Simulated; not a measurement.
## Electronic structure of H$_{13}$Si$_{5}$···Cl in real space

Input file:

```
crystal:
  periodic: [false, false, false]
  atoms:
    - {symbol: Si, position_ang: [-0.530103, 1.601716, 1.451969]}
    - {symbol: Cl, position_ang: [-2.507788, 0.006265, 2.047317]}
    - {symbol: H, position_ang: [-1.050400, 0.068068, 0.971066]}
    - {symbol: Si, position_ang: [0.107443, -0.263622, -0.236492]}
    - {symbol: Si, position_ang: [-0.235405, 1.007264, -2.168137]}
    - {symbol: Si, position_ang: [2.330623, -0.390996, 0.481111]}
    - {symbol: Si, position_ang: [-0.989968, -2.337636, -0.323618]}
    - {symbol: H, position_ang: [0.727021, 2.137555, 0.810759]}
    - {symbol: H, position_ang: [-1.591425, 2.525467, 1.015843]}
    - {symbol: H, position_ang: [-0.171718, 1.437514, 2.871162]}
    - {symbol: H, position_ang: [0.286421, 2.383211, -1.975397]}
    - {symbol: H, position_ang: [-1.684847, 1.046386, -2.484792]}
    - {symbol: H, position_ang: [0.498572, 0.348450, -3.280203]}
    - {symbol: H, position_ang: [3.097295, 0.759053, -0.060659]}
    - {symbol: H, position_ang: [2.364314, -0.365480, 1.966607]}
    - {symbol: H, position_ang: [2.923969, -1.663186, -0.008966]}
    - {symbol: H, position_ang: [-2.405926, -2.137818, -0.711895]}
    - {symbol: H, position_ang: [-0.873411, -3.009927, 0.993432]}
    - {symbol: H, position_ang: [-0.294667, -3.152285, -1.359109]}
basis:
  gaussian: {orbitals: def2-TZVPP}
hamiltonian: {xc: pbe0, dispersion: d4}
output: {orbitals: {seedname: orbitals}}
```

Command:

```sh
dft run in.yaml --threads 4 --pin off --events-out ev --progress --plain --max-ram 66560MiB --backend cuda --devices 0, --max-vram 37GiB
```

A transition-state structure; geometry: PBE0-D4/def2-TZVP.

Computed with RKS PBE0-D4/def2-TZVPP.

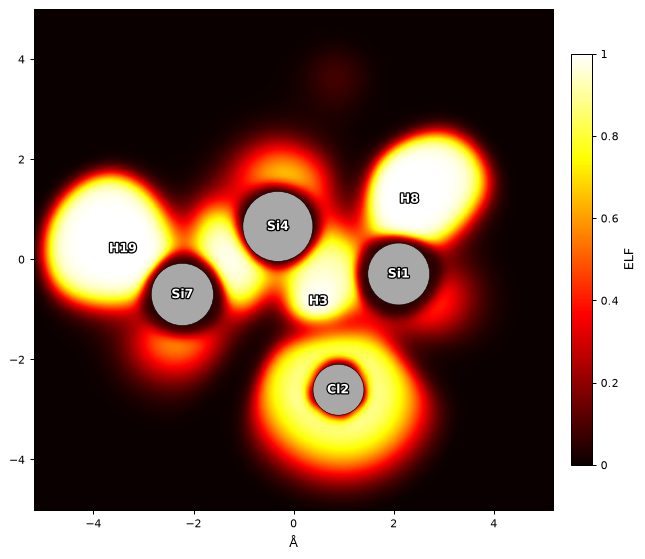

Figure 1. ELF on the plane of atoms Si1, H3 and Si4. Grey discs cover the atomic cores.

**Describe what can be read from this map.**

- The plane passes through Si, Cl and H nuclei.
- Cl2···H3 (1.81 Å): the ELF climbs to about 0.95 towards the hydrogen, whose own shell it is.
- Si–Si (2.35 Å): the ELF peaks at about 1 between the atoms; localised, covalent bonding.
- Si–H (1.49 Å): the ELF climbs to about 1 towards the hydrogen.

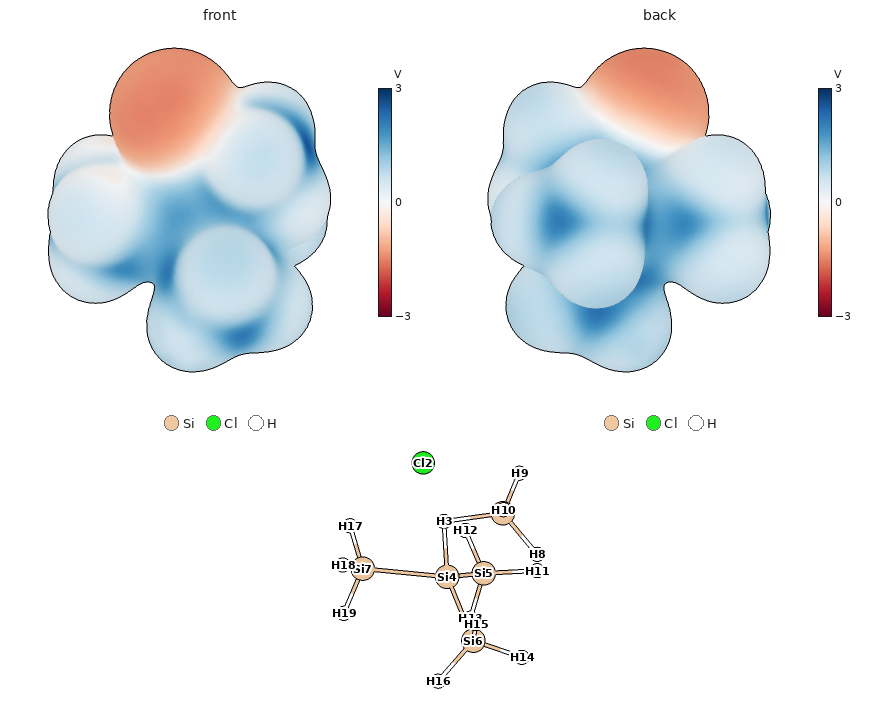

Figure 2. The electrostatic potential painted on the density surface at 0.004 e/bohr³, seen from the front and from behind; the colour scale runs from red (negative) to blue (positive). The bare structure is drawn below in the same view.

**Describe the electrostatic potential map.**

The most negative region (about −1.5 V) lies over Cl2, the most positive (about +2.2 V) over Si1 and Si6.

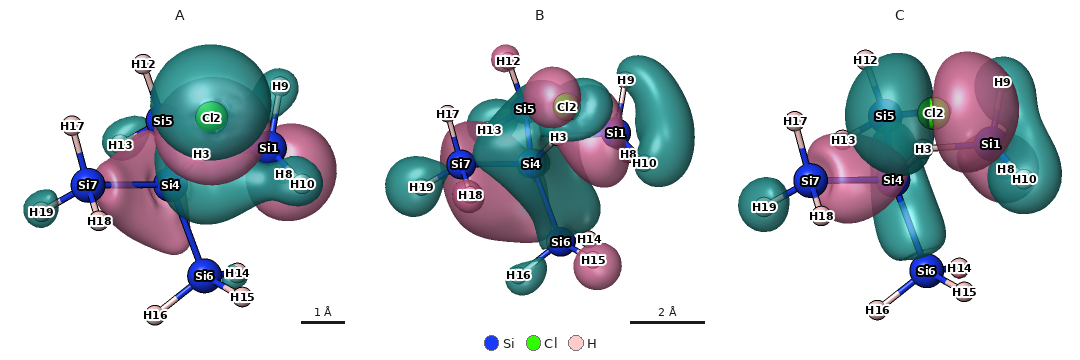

Figure 3. Three frontier orbitals at ±0.06 Å⁻³ᐟ² (teal and pink are the two phases), in no order.

**Which picture is the HOMO−1, the HOMO and the LUMO?**

C is the HOMO−1 (−7.65 eV). It lies mainly on Cl2 (about 70 %) and Si1 (about 5 %); largely a lone pair of Cl2. A is the HOMO (−7.24 eV). It lies mainly on Cl2 (about 55 %), Si4 (about 10 %), Si1 (about 10 %) and H8 (about 5 %). B is the LUMO (−1.67 eV). By Hirshfeld shares it lies mainly on Si4 (about 30 %), Si1 (about 20 %), Si7 (about 10 %), Si6 (about 5 %), Si5 (about 5 %) and Cl2 (about 5 %).

**What is the HOMO–LUMO gap?**

5.57 eV between the orbital energies.

Timing: the PBE0-D4/def2-TZVPP run behind this (19 atoms in its input) needed 6 s of wall time on one NVIDIA H100 GPU, with 4 threads of AMD EPYC 7R13. The host and GPU were shared, and the program was a development build.
